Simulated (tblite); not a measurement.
# Run report: C$_{3}$H$_{5}$Al, energy and gradient calculation

The run: energy and gradient calculation of C$_{3}$H$_{5}$Al. Method and program: GFN2-xTB, U-SCC (tblite 0.8.0).

A bond length was changed on purpose from its optimised value.

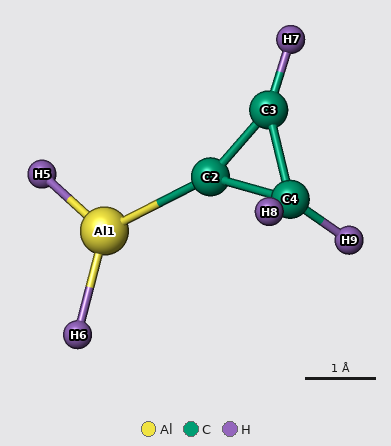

Figure 1. The input geometry (ball-and-stick view, seen at a tilt; atoms are numbered from 1 in the order of the input). Sticks mark near contacts.

Input (script.py):
```python
"""GFN2-xTB energy and gradient"""
import json
import numpy as np
from tblite.interface import Calculator
from tblite.interface import symbols_to_numbers

symbols = list(map(str, np.loadtxt("molecule.xyz", skiprows=2, usecols=0, dtype=str, ndmin=1)))
numbers = np.array(symbols_to_numbers(symbols))
positions = np.loadtxt("molecule.xyz", skiprows=2, usecols=(1, 2, 3), ndmin=2) / 0.5291772

xtb = Calculator("GFN2-xTB", numbers, positions, charge=0, uhf=0)
xtb.set("verbosity", 0)
xtb.set("accuracy", 0.1)
xtb.add("spin-polarization", 1.0)
result = xtb.singlepoint()

print(f"Energy: {result.get('energy'):.8f} Eh")
eps = np.atleast_2d(result.get("orbital-energies")) * 27.211386
occ = np.atleast_2d(result.get("orbital-occupations"))
filled = occ.sum(axis=0) if eps.shape[0] == 1 else occ[0]
homo = np.nonzero(filled > 0.5)[0].max()
print(f"HOMO {eps[0, homo]:.4f} eV")
if homo + 1 < eps.shape[1]:
    print(f"LUMO {eps[0, homo + 1]:.4f} eV, gap {eps[0, homo + 1] - eps[0, homo]:.4f} eV")
mu = result.get("dipole") * 2.541746
print(f"Dipole moment: {np.linalg.norm(mu):.4f} D, components " + " ".join(f"{c:.4f}" for c in mu))
q = result.get("charges")
g = result.get("gradient")
print("atom     charge      dE/dx        dE/dy        dE/dz   (Eh/bohr)")
for i, s in enumerate(symbols):
    print(f"{s:<2}{i + 1:<3} {q[i]:9.4f} {g[i, 0]:12.7f} {g[i, 1]:12.7f} {g[i, 2]:12.7f}")
print(f"gradient norm {np.linalg.norm(g):.6f} Eh/bohr")
out = {k: np.asarray(result.get(k)).tolist() for k in ("energy", "gradient", "charges", "dipole", "orbital-energies", "orbital-occupations")}
out.update(symbols=symbols, positions=(positions * 0.529177210903).tolist())
json.dump(out, open("results.json", "w"))
```

File molecule.xyz:
```
9

Al    -0.702509     1.670578    -0.976120
C      0.208761     0.041098    -0.407940
C      1.228181    -0.789442    -0.305230
C      0.010791    -1.291912     0.361370
H      0.000731     2.781608    -1.795540
H     -2.191179     1.929798    -0.629860
H      2.244411    -1.025222    -0.513860
H     -0.075750    -1.269370     1.767830
H     -0.563679    -2.088762    -0.097220
```

Run on 1 thread of Intel Xeon @ 2.70GHz, 189 GiB of memory available, shared host.

Launch command:
```bash
python script.py
```

What the program printed:
```
Energy: -9.89672898 Eh
HOMO -10.6292 eV
LUMO -6.9825 eV, gap 3.6467 eV
Dipole moment: 1.1378 D, components 0.8402 -0.6691 -0.3755
atom     charge      dE/dx        dE/dy        dE/dz   (Eh/bohr)
Al1      0.3724    0.0011468   -0.0011901   -0.0000800
C 2     -0.1028    0.0042701    0.0024322   -0.0044548
C 3     -0.0057    0.0030142    0.0067992   -0.0076547
C 4     -0.0208   -0.0030110   -0.0087947   -0.0539627
H 5     -0.1427   -0.0002106    0.0002481   -0.0000834
H 6     -0.1374   -0.0001750    0.0002550    0.0000732
H 7      0.0558   -0.0002612   -0.0002847   -0.0002410
H 8     -0.0517   -0.0045430    0.0022412    0.0752844
H 9      0.0329   -0.0002303   -0.0017062   -0.0088810
gradient norm 0.094523 Eh/bohr
```

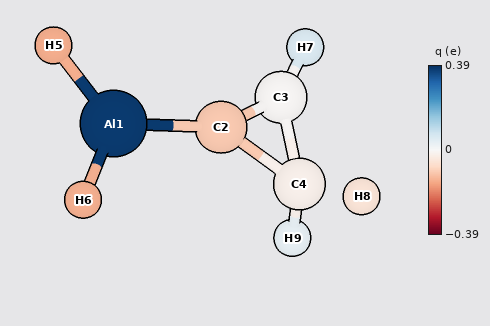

Figure 2. Mulliken charges, as the colour of each atom (ball-and-stick view, seen at a tilt; atoms are numbered from 1 in the order of the input). By element: Al +0.37, C −0.10 to −0.01 and H −0.14 to +0.06 e.

Results in brief:

```csv
quantity,value
outcome,converged
total energy,−9.896729 hartree
basis functions,26
largest force,3.880 eV/Å
HOMO,−10.63 eV
LUMO,−6.98 eV
dipole moment,1.14 D
peak memory,0.067 GiB
```

The tblite run behind this (9 atoms in its input) took 0.21 s of wall time on one thread of Intel Xeon at 2.7 GHz. The machine was shared, so the time is rough.
